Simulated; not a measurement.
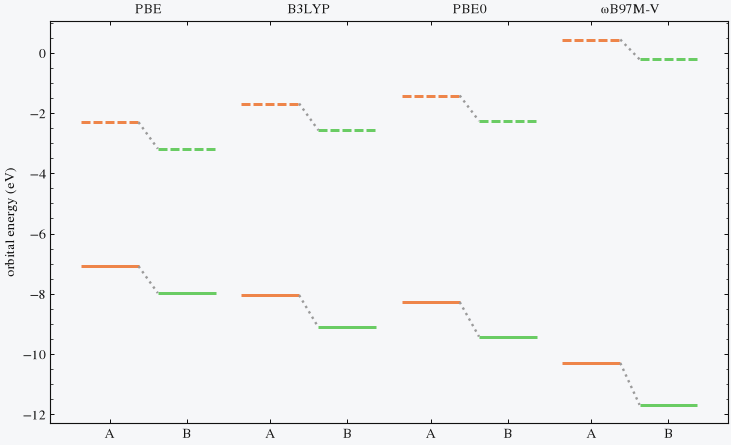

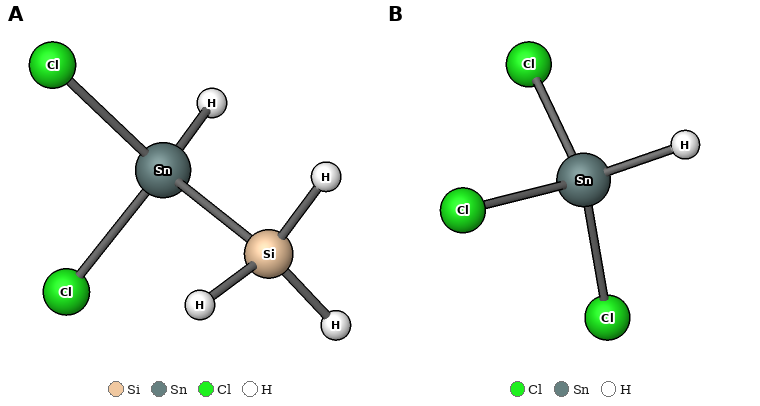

One change: A, SnSiH₄Cl₂ (SMILES [SiH3][SnH]([Cl])[Cl]), becomes B, SnHCl₃ (SMILES [Cl][SnH]([Cl])[Cl]). SiH₃ on Sn is replaced by Cl. HOMO (solid) and LUMO (dashed) computed in def2-TZVPP at PBE0-D4/def2-TZVP geometries, both minima by their frequencies, gas phase. Empty levels above zero depend strongly on the basis.

Question: What does the change do to HOMO and LUMO?

Answer: PBE: the HOMO falls by 0.89 eV, the LUMO falls by 0.88 eV, and the separation goes from 4.78 to 4.79 eV. B3LYP: the HOMO falls by 1.07 eV, the LUMO falls by 0.89 eV, and the separation goes from 6.36 to 6.54 eV. PBE0: the HOMO falls by 1.15 eV, the LUMO falls by 0.84 eV, and the separation goes from 6.86 to 7.16 eV. ωB97M-V: the HOMO falls by 1.39 eV, the LUMO falls by 0.66 eV, and the separation goes from 10.74 to 11.47 eV.

Question: Do the functionals agree on the effect?

Answer: They agree on the direction for both levels; the HOMO shift lies between −1.39 and −0.89 eV and the LUMO shift between −0.89 and −0.66 eV, while the separations themselves differ by up to 6.7 eV between functionals.

Known limits of this run: core potentials past krypton; spin-orbit coupling is left out, and with Sn it can shift these values.
